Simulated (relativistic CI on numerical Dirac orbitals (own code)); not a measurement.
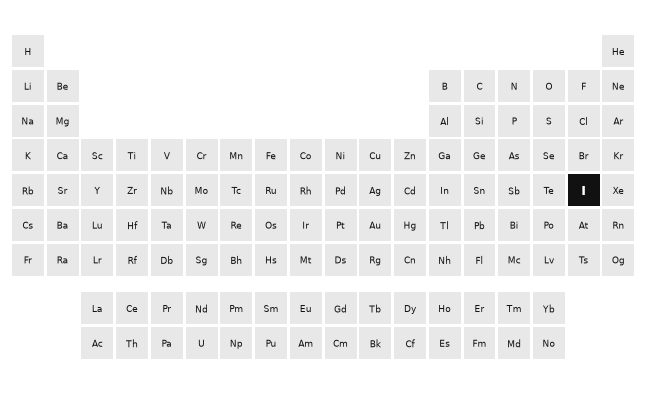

**Figure 1.** The place of iodine in the periodic table.

**Run report: I²⁺, relativistic CI calculation**

I²⁺. Level asked for: Dirac-Coulomb-Breit CI, KLI orbitals optimised for each configuration, model QED (radiative potential, 1s self-energy scaled to tabulated hydrogen-like ionisation energies), numerical settings as typed (relativistic CI on numerical Dirac orbitals, in-house).

### The input
```
atom I  Z=53  charge=2  electrons=51
nucleus A=127  rms_radius_fm=4.7500
hamiltonian dirac-coulomb  breit=on  qed=on  c_scale=1
orbitals kli  potential=per-configuration
slater_scale 1
correlation none
mixing on
grid step=0.0125 r_max=67.1
scf mixing=0.4 start=green max_iterations=2 tolerance=2e-08 node_fill=0.05
configurations
  [Kr] 4d10 5s2 5p3
end
```

Launched within a batch (the task file carries these settings):
```bash
python <driver script> task.json out
```

The program writes its results to a structured record and prints no log; tables and figures of this report are taken from that record.

### What the run reported

| quantity | value |
| --- | --- |
| outcome | not converged |
| hardware | 1 CPU thread, shared host |

### Diagnosis

One thing in this input was made wrong on purpose: iterations. The run did not meet its convergence test, so its last values are not results. Caveats: SCF of 1s2 2s2 2p6 3s2 3p6 3d10 4s2 4p6 4d10 5s2 5p3 did not converge.
